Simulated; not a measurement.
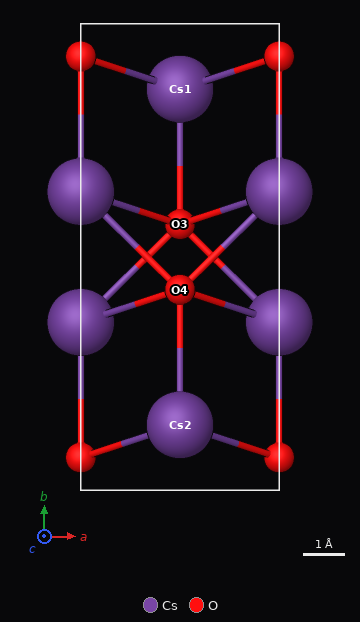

Fig. 1: The input geometry (ball-and-stick view of the cell 2 times as large as that of the calculation, set on its symmetry axes, along the c axis; atoms are numbered from 1 in the order of the input).

**CsO: single-point calculation**

- system: CsO (4 atoms in the cell)
- method: DFT PBE, scalar-relativistic, plane waves, PAW, no spin polarisation

The structure was made by swapping elements on the sites of another compound; it need not be a known phase. It belongs to a series of runs on one base structure; here: CaSi type (Cmcm, No. 63). Figures and captions count atoms from 1; the log counts them from 0 in places.

## Input
```yaml
crystal:
  lattice:
    - [2.4776110316, -5.8269740929, 0.0]
    - [2.4776110316, 5.8269740929, 0.0]
    - [0.0, 0.0, 4.2211150909]
  atoms:
    - { symbol: Cs, position: [0.64, 0.36, 0.25] }
    - { symbol: Cs, position: [0.36, 0.64, 0.75] }
    - { symbol: O, position: [0.93, 0.07, 0.25] }
    - { symbol: O, position: [0.07, 0.93, 0.75] }
basis:
  ecutwfc: 420
kpoints:
  mp_grid: { grid: [4, 4, 4] }
hamiltonian:
  xc: pbe
scf:
  occupations: { method: gaussian, width: 0.1 }
  lower_state_search: "off"
output:
  forces: true
  stress: true
  eigenvalues: true
```

Machine: 1 thread of Intel Xeon @ 2.50GHz (Skylake/Cascade Lake), 192 GiB of memory available, shared host.

Launch command:
```bash
dft run input.yaml --threads 1 --pin off --max-ram 2560MiB --backend cpu --events-out ev --progress --plain --runs-dir out
```

## What the program printed
```
Engine: dft, x86_64-unknown-linux-gnu
Pseudopotentials: kind: paw
Pseudopotential: Cs, paw, valence charge 9, recommended cutoff 420 eV (normal), Cs.paw
Pseudopotential: O, paw, valence charge 6, recommended cutoff 420 eV (normal), O.paw
Functional definition: PBE
  parameter kappa = 0.804
  parameter beta = 0.06672455060314922
  exchange = pbe_x(kappa = kappa, mu = beta*pi^2/3)
  correlation = pbe_c(beta = beta)
Crystal: 4 atoms, lattice volume = 121.880 Å³
Basis set: ecut = 420 eV, 2401 PW (Γ), exchange–correlation on 90×90×60 points (8 copies of the dense FFT grid, shifted against one another)
Bands: 19, of which v1, the nominal top of the filled ones, is band 15 counted from 1 (14 counted from 0)
Symmetry: 8 space group operations
Space group: Cmcm (ITA 63), of the structure as read, at distance tolerance 5.0e-5 Å
k-points: 21 of 64
Non-local potential: Cs, projectors of the file, l = 0: 3, l = 1: 2, l = 2: 2, l = 3: 2
Non-local potential: O, projectors of the file, l = 0: 2, l = 1: 2, l = 2: 1
PAW form: soft (Blöchl's): semilocal exchange-correlation on the pseudo side does not see the compensation charge
PAW one-centre angular grid: Cs, 194 points (default); XC on 64 Gauss nodes
PAW one-centre angular grid: O, 110 points (default); XC on 64 Gauss nodes
Initial density: superposition of atomic densities (neutral atoms: chi_scale 0, normalization atom), corrected by the library's trained network
Initial wavefunctions: pseudopotential atomic-orbital guess
Functional: x = pbe(κ = 0.804, μ = 0.2195149727645171), c = pbe(β = 0.06672455060314922)
SCF iter   1: F=—  HF=-12472.508608 eV  |F-HF|=—  |Δ(HF+E_count)|=         —  Δρ=6.57e-3  dr2=1.65e-2  ethr=1.77e-3  ⟨swp⟩=7.1  Hψ=2153  notcnv=0
preconditioner: auto → LDOS  [metal: Δε(μ)=0.014 eV  Ē_g=9.666 eV  σ=0.100 eV  W_gap=0.08  n_scr=26 (ndim 8)  ℏωp=17.2 eV  f_vac=0.027  D(μ)=9.11/eV (n_scr^D=112)  β→1.0]
SCF iter   2: F=—  HF=-12472.508394 eV  |F-HF|=—  |Δ(HF+E_count)|=   2.14e-4  Δρ=6.42e-3  dr2=1.34e-2  ethr=5.51e-5  ⟨swp⟩=2.1  Hψ=830  notcnv=0
SCF iter   3: F=—  HF=-12472.505498 eV  |F-HF|=—  |Δ(HF+E_count)|=   2.90e-3  Δρ=3.24e-4  dr2=1.55e-4  ethr=4.46e-5  ⟨swp⟩=1.2  Hψ=428  notcnv=0
SCF iter   4: F=—  HF=-12472.505559 eV  |F-HF|=—  |Δ(HF+E_count)|=   6.08e-5  Δρ=1.57e-4  dr2=2.55e-5  ethr=5.17e-7  ⟨swp⟩=2.1  Hψ=699  notcnv=0
SCF iter   5: F=—  HF=-12472.505592 eV  |F-HF|=—  |Δ(HF+E_count)|=   3.32e-5  Δρ=5.06e-5  dr2=4.41e-6  ethr=8.51e-8  ⟨swp⟩=2.6  Hψ=749  notcnv=0
SCF iter   6: F=—  HF=-12472.505592 eV  |F-HF|=—  |Δ(HF+E_count)|=   2.95e-7  Δρ=2.61e-5  dr2=1.14e-6  ethr=1.47e-8  ⟨swp⟩=2.1  Hψ=583  notcnv=0
SCF iter   7: F=—  HF=-12472.505592 eV  |F-HF|=—  |Δ(HF+E_count)|=   5.61e-8  Δρ=1.26e-5  dr2=2.63e-7  ethr=3.79e-9  ⟨swp⟩=2.1  Hψ=624  notcnv=0
SCF iter   8: F=-12472.505592 eV  HF=-12472.505592 eV  |F-HF|=7.17e-9  |Δ(HF+E_count)|=   2.30e-8  Δρ=3.89e-6  dr2=2.06e-8  ethr=3.33e-10  ⟨swp⟩=4.3  Hψ=1517  notcnv=0
SCF 1 converged in 8 iterations: F = -12472.505592 eV  dr2 = 2.06e-8
  greatest PAW one-centre occupation: 0.925 electrons in one spin orbital (limit 2), on the Cs atom at site 1 (counted from 0), in its partial waves of l = 0
```

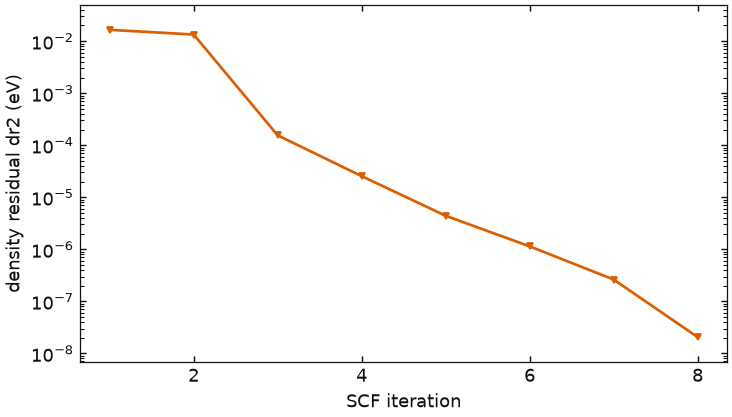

Fig. 2: Convergence of the self-consistent field: density residual dr2 against the SCF iteration. The residual falls at every step.

```
SCF converged after 8 iterations
Free energy (F): -12472.505592 eV
Harris-Foulkes:  -12472.505592 eV  (|F-HF|=7.17e-9)
Internal energy: -12472.458011 eV  (E = F + TS)
E sigma→0 (E₀):  -12472.481802 eV
Entropy (-TS):   -0.047581 eV (-11.895 meV/atom)
Fermi energy:    4.308374 eV
--- Per-component energies (eV) ---
  E_band       = -123.172505
  E_kinetic    = 621.595930
  E_local      = -1250.352242  (includes V_loc(G=0)·N_el)
  E_nonlocal   = 157.157062
  E_hartree    = 447.061004
  E_xc         = -493.117699
  E_vxc        = -436.800125  (∫ρ·V_xc dr)
  E_paw        = -10446.292912  (= ΣΔE_a)
  E_vpaw       = -108.904495  (= ΣTr[D̂ρ^β])
  E_aug_tail   = 0.004531  (compensation charges beyond the density's cutoff)
  E_ewald      = -1508.513686
  E_smearing   = -0.047581  (= −TS)
  E_closure    = -0.000000  (closes the sum)
  Σ components = -12472.505592   (vs F -12472.505592, Δ=0.00e0)
--- Forces (eV/Å), atoms counted from 1 ---
  atom   1  Cs     0.00000000     0.38391404     0.00000000
  atom   2  Cs     0.00000000    -0.38391404    -0.00000000
  atom   3  O      0.00000000    -0.40768918    -0.00000000
  atom   4  O      0.00000000     0.40768918     0.00000000
  max |Σ_I F_I| component: 1.11e-16 eV/Å
--- Stress (GPa, compression-positive) ---
       -6.647820      -0.000000       0.000000
       -0.000000      -4.026435      -0.000000
        0.000000      -0.000000      -0.236870
  P = ⅓ Tr σ = -3.6370 GPa (-36.370 kbar)
--- Band table (eV; the first three rows and the last of 21) ---
  k-point 0: bands = ["-17.1663", "-16.9039", "-11.1997", "-10.6268", "-4.5403", "-3.8704", "-3.8478", "-3.5714", "-3.3455", "-3.2853", "3.0291", "3.4129", "3.4541", "3.8281", "4.0978", "4.3980", "6.9695", "7.4171", "9.5482"]
  k-point 1: bands = ["-17.1010", "-16.9136", "-11.1243", "-10.7209", "-4.3497", "-4.1052", "-3.7548", "-3.7535", "-3.5525", "-3.4550", "2.7447", "3.2178", "3.3809", "3.8339", "4.2250", "4.2856", "8.1301", "8.2324", "8.9659"]
  k-point 2: bands = ["-16.9791", "-16.9791", "-10.9325", "-10.9325", "-4.2195", "-4.2195", "-3.8933", "-3.8933", "-3.5947", "-3.5947", "2.7611", "2.7611", "3.4358", "3.4358", "4.4048", "4.4048", "8.3937", "8.3937", "9.8627"]
  k-point 20: bands = ["-16.9769", "-16.9769", "-10.9464", "-10.9464", "-4.5426", "-4.5426", "-3.6029", "-3.6029", "-3.4424", "-3.4424", "2.6435", "2.6435", "3.5268", "3.5268", "4.3442", "4.3442", "8.1532", "8.1532", "9.8174"]
```

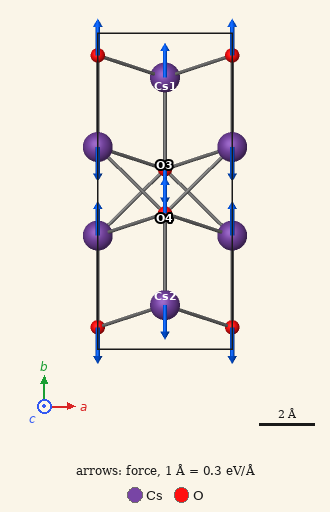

Fig. 3: Forces on the atoms as blue arrows (ball-and-stick view of the cell 2 times as large as that of the calculation, set on its symmetry axes, along the c axis; atoms are numbered from 1 in the order of the input). The largest act on O3, O4 (0.41 eV/Å); Cs1, Cs2 (0.38 eV/Å). The geometry is not a stationary point of this energy.

## Key numbers

- outcome: converged
- space group (tolerance 0.01 Å): Cmcm (63)
- electrons treated: 30
- free energy: −12472.5056 eV
- Fermi energy: 4.308 eV
- gap on the k-point mesh: none (metallic)
- pressure: −3.64 GPa
- largest force (length of the vector): 0.408 eV/Å
- wall time: 8.1 s
- peak memory: 0.44 GiB
